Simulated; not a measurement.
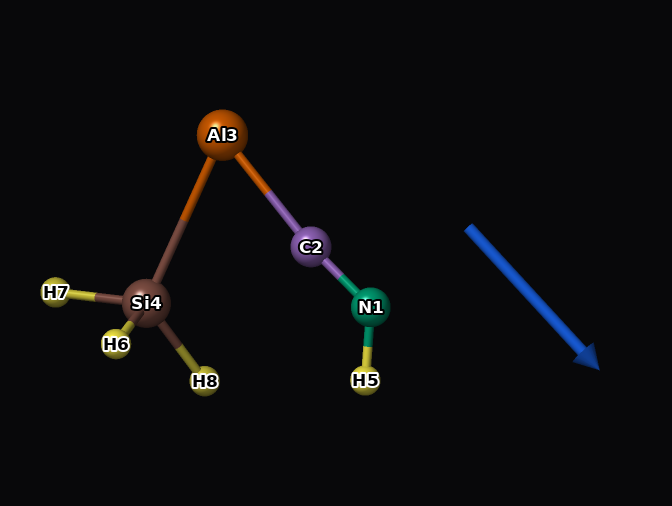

The arrow beside the molecule shows the direction of the dipole moment, from the negative to the positive end (its length means nothing). The geometry was computed by an optimisation with PBE0-D4/def2-TZVP. No frequency run is at hand to confirm it as a minimum. Level of theory: RKS PBE0-D4/def2-TZVP.

### Estimate the dipole moment.

1.66 D; it points from the side of Al3, H7 to the side of H5 (the outermost atoms at the two ends).

Cost: the PBE0-D4/def2-TZVP run behind this (8 atoms in its input) took 45 s on 2 threads of Arm Neoverse V1. The host was shared, so the time is rough. The program was a development build.
